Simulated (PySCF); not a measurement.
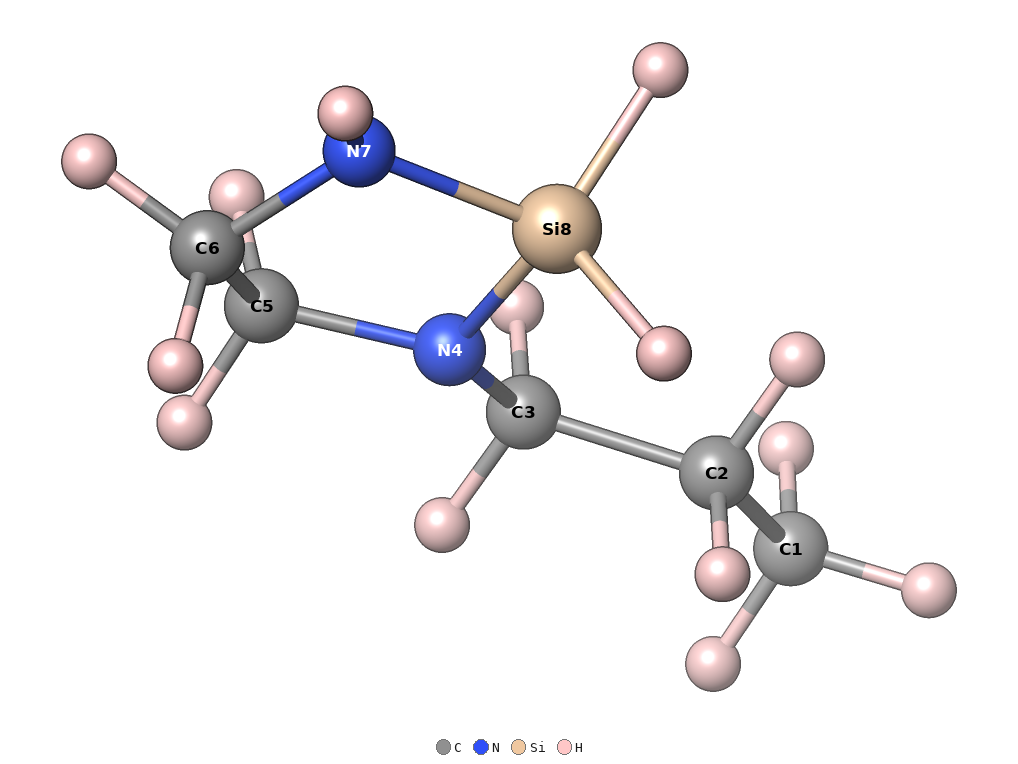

Distant atoms are faded towards the background colour. The computed structure is the end point of a GFN2-xTB optimisation. No frequency run is at hand to confirm it as a minimum.

What is the conformation of the ring N4–C5–C6–N7–Si8?

It is a twist (half-chair). The Cremer–Pople amplitude Q is 0.32 Å.

Give the torsion angles round the ring, beginning with the bond from its second to its third atom.

36°, −30°, 13°, 10°, −28°.

Time and hardware: the PBE0/pcSseg-1 NMR shielding run behind this (22 atoms in its input) needed 38 s (wall time) on one thread (processor not recorded).
